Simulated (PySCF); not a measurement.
**BHLYP/def2-TZVPP (core potential) run of RbLi (SMILES [Li][Rb])**

Aim: the energy change on altering one bond length of RbLi at BHLYP/def2-TZVPP (core potential), from 2 runs. The job is set up through a Python script.

The results are computed with PySCF 2.14.0.

2 further runs of the same task are left out: 2 set aside as unsound or not needed.

### 1 The molecule

The species is RbLi (2 atoms), meant as a singlet with charge 0. SMILES: `[Li][Rb]`. Geometry: a GFN2-xTB relaxation, a rough one for these elements and not checked as a minimum.

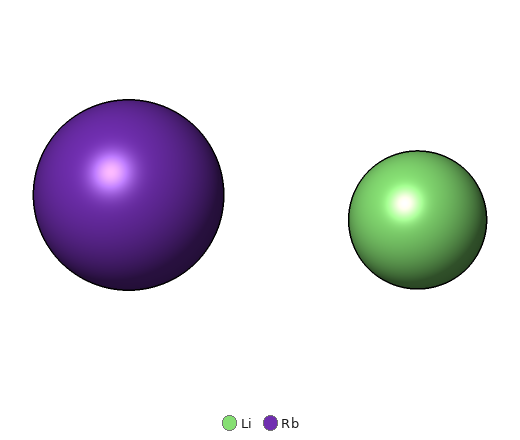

Viewed from a chosen angle; lithium green, rubidium purple.

### 2 The energy at BHLYP/def2-TZVPP (core potential)

Contents of job.py:

```python
# LiRb
from pyscf import gto, dft

mol = gto.M(
    atom='''
Li     0.000000     0.000000     0.000000
Rb     0.000000     0.000000     5.953336
''',
    charge=0,
    max_memory=1860,
    verbose=3,
    ecp={'Rb': 'def2-svp'},
    unit='bohr',
    basis='def2-tzvpp',
    spin=0,
)

mf = dft.RKS(mol, xc='bhandhlyp')
mf.conv_tol = 1e-10
mf.grids.level = 5
mf.kernel()
if not mf.converged:
    mf = mf.newton().run(mf.mo_coeff, mf.mo_occ)

e_final = mf.e_tot
print('Final energy', e_final)
```

Launch:

```bash
$ OMP_NUM_THREADS=1 python job.py
```

What it wrote:

```text
converged SCF energy = -31.5418896297726
Final energy -31.54188962977259
```

It took 8.4 s on 1 thread of Intel Xeon at 2.50GHz (Skylake/Cascade Lake), shared host; peak memory 0.28 GiB.

### 3 The distorted shape

Contents of input.py:

```python
from pyscf import gto, dft

mol = gto.M(
    atom='''
Li     0.000000     0.000000    -0.472530
Rb     0.000000     0.000000     3.150370
''',
    spin=0,
    ecp={'Rb': 'def2-svp'},
    basis='def2-tzvpp',
    charge=0,
    verbose=3,
    max_memory=1860,
)

myscf = dft.RKS(mol)
myscf.xc = 'bhandhlyp'
myscf.conv_tol = 1e-10
myscf.grids.level = 5
myscf.kernel()
if not myscf.converged:
    myscf = myscf.newton().run(myscf.mo_coeff, myscf.mo_occ)

energy = myscf.e_tot
print('Final energy', energy)
```

Launch:

```bash
$ OMP_NUM_THREADS=1 python input.py
```

What it wrote:

```text
converged SCF energy = -31.5445673240138
Final energy -31.544567324013826
```

It took 6.9 s on 1 thread of Intel Xeon at 2.50GHz (Skylake/Cascade Lake), shared host; peak memory 0.28 GiB.

### 4 What came out

Level: BHLYP/def2-TZVPP (core potential).

| quantity | value |
| --- | --- |
| first shape: total energy | -31.54189 Eh |
| first shape: dipole moment | 3.37 D |
| first shape: HOMO energy | -3.65 eV |
| first shape: LUMO energy | -0.78 eV |
| first shape: HOMO–LUMO gap | 2.87 eV |
| distorted shape: total energy | -31.54457 Eh |
| distorted shape: dipole moment | 3.80 D |
| distorted shape: HOMO energy | -3.51 eV |
| distorted shape: LUMO energy | -0.90 eV |
| distorted shape: HOMO–LUMO gap | 2.62 eV |
| energy change with the Li1–Rb2 bond stretched from 3.150 to 3.623 Å | -0.073 eV |

In words: With the Li1–Rb2 bond stretched from 3.150 to 3.623 Å the energy falls by 0.07 eV (1.7 kcal/mol). The first shape isn't relaxed at this level, so the change isn't measured from a minimum.
